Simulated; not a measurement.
## Electronic structure of CH7BN2O···H2 in real space

The calculation's input:

```
crystal:
  periodic: [false, false, false]
  atoms:
    - { symbol: B, position_ang: [0.247634, 0.546689, -0.499876] }
    - { symbol: H, position_ang: [-0.416815, 0.128837, 1.775585] }
    - { symbol: "N", position_ang: [1.369557, -0.324558, -0.499569] }
    - { symbol: H, position_ang: [1.314249, -1.299596, -0.687347] }
    - { symbol: H, position_ang: [2.276567, -0.032935, -0.215384] }
    - { symbol: O, position_ang: [-0.997393, 0.137435, -0.898664] }
    - { symbol: H, position_ang: [-1.034929, -0.762624, -1.188284] }
    - { symbol: "N", position_ang: [0.401443, 1.96439, -0.104974] }
    - { symbol: H, position_ang: [1.272328, 2.278148, 0.259196] }
    - { symbol: C, position_ang: [-0.664922, 2.933956, -0.074134] }
    - { symbol: H, position_ang: [-1.487364, 2.58183, -0.68] }
    - { symbol: H, position_ang: [-1.046351, 3.110598, 0.931904] }
    - { symbol: H, position_ang: [-0.338405, 3.889348, -0.475916] }
    - { symbol: H, position_ang: [-0.251599, 0.808583, 1.742363] }
basis:
  gaussian: { orbitals: "6-31G*" }
hamiltonian:
  xc: hf
relax:
  f_tol: 0.03
  max_steps: 50
output:
  orbitals: {}
```

Command:

```sh
dft run input.yaml --threads 1 --pin off --max-ram 2048MiB --backend cpu --events-out ev --progress --plain --runs-dir out
```

The fields are those of the run's last geometry, not of the input's.

All numbers below come from RHF/6-31G*.

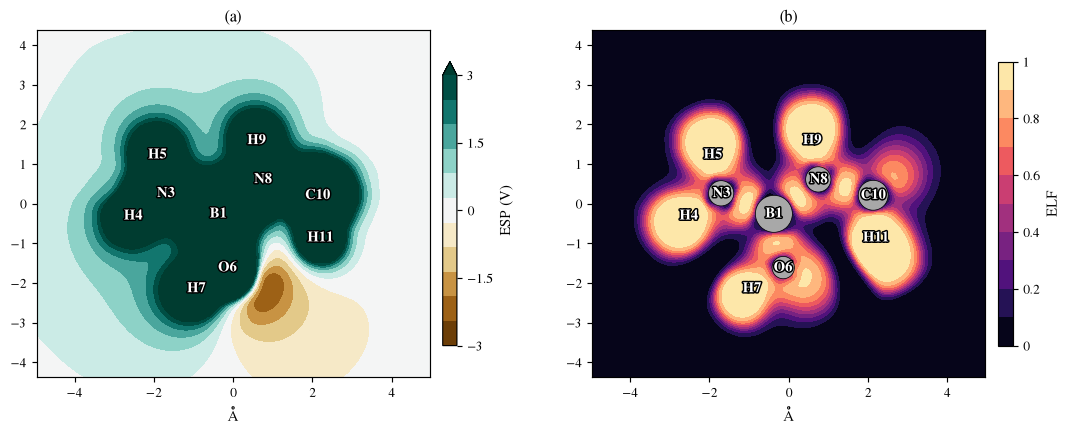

Figure 1. (a) electrostatic potential; (b) electron localisation function on the plane of atoms O6, B1 and N8. Grey discs cover the atomic cores in the ELF map.

Question: What does the map show?

Answer: The section cuts through B, N, H, O and C sites. B–O (1.38 Å): the ELF peaks at about 0.90 between the atoms; a polar covalent bond. B–N (1.42 Å): the ELF peaks at about 0.95 between the atoms, as expected for a short, strongly polar bond. C–N (1.44 Å): the ELF peaks at about 0.95 between the atoms (localised, covalent bonding). O–H (0.94 Å): the ELF climbs to about 1 towards the hydrogen, as it does in any bond to H (an ordinary covalent bond to hydrogen). N–H (0.99 Å): the ELF climbs to about 1 towards the hydrogen (an ordinary covalent bond to hydrogen). The ELF also peaks beside O6, away from the bonds: lone-pair regions. Outside the dense part of the complex the potential is most negative (−2.4 V) near O6.

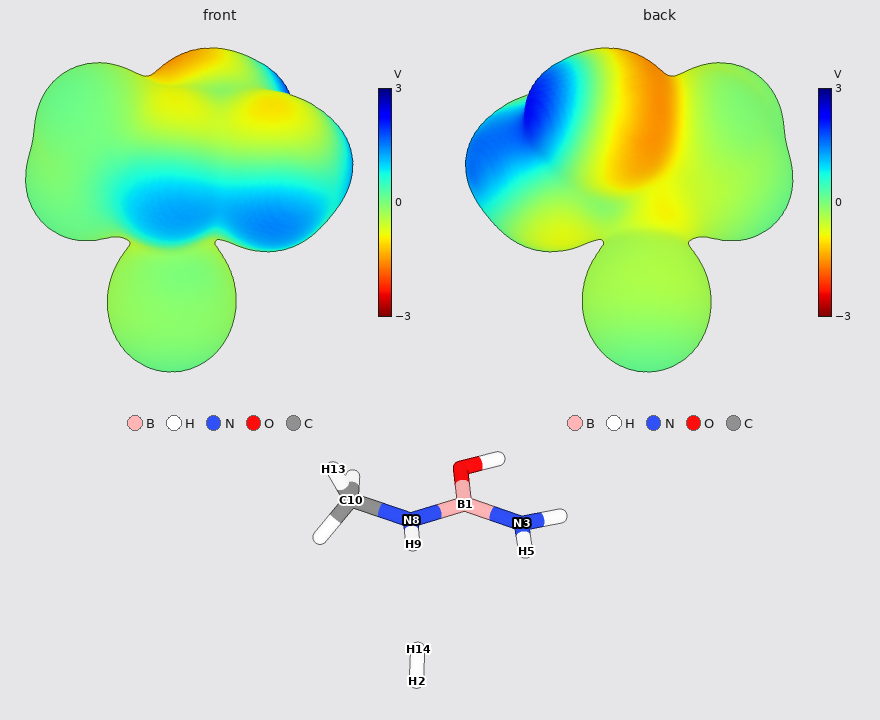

Figure 2. The electrostatic potential painted on the density surface at 0.001 e/bohr³, seen from the front and from behind; red is negative and blue positive. The bare structure is drawn below in the same view.

Question: Where is the surface potential most negative and most positive?

Answer: The most negative region (about −1.5 V, or −35 kcal/mol for a unit charge) lies over O6, the most positive (about +2.1 V, or +48 kcal/mol for a unit charge) over H7. O6 is a likely acceptor of a hydrogen bond.

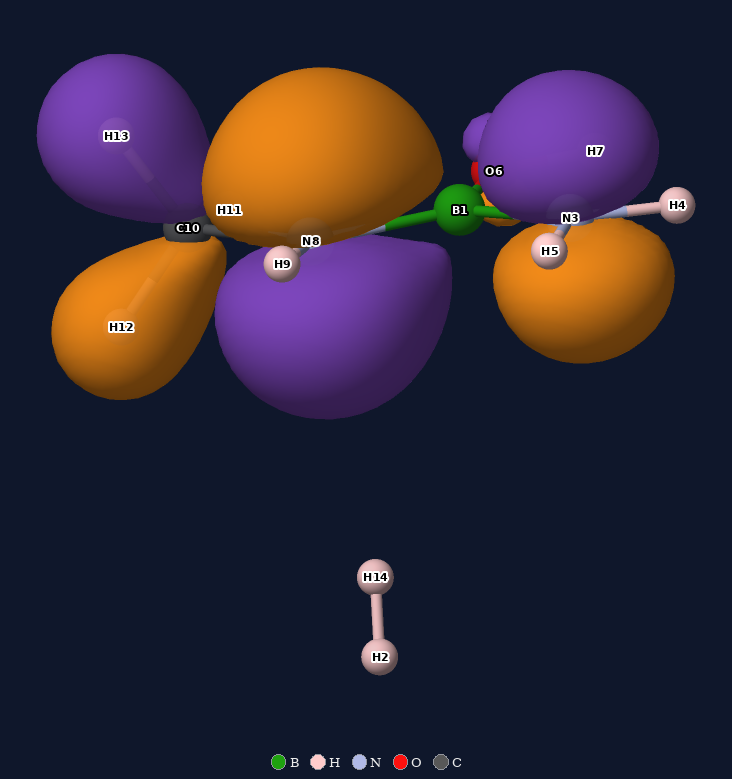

Figure 3. The HOMO at ±0.1 Å⁻³ᐟ² (orange and purple are the two phases), seen at an oblique angle.

Question: Where does this orbital lie, and at what energy?

Answer: By Hirshfeld shares it lies mainly on N8 (about 50 %), N3 (about 20 %), C10 (about 10 %) and B1 (about 10 %). Its energy is −9.54 eV.

Time and hardware: the run behind this (14 atoms in its input) took 77 s on one thread of AMD EPYC 7R43 (Zen 3), with a peak memory of 0.19 GiB. The host was shared, and the program was a development build.
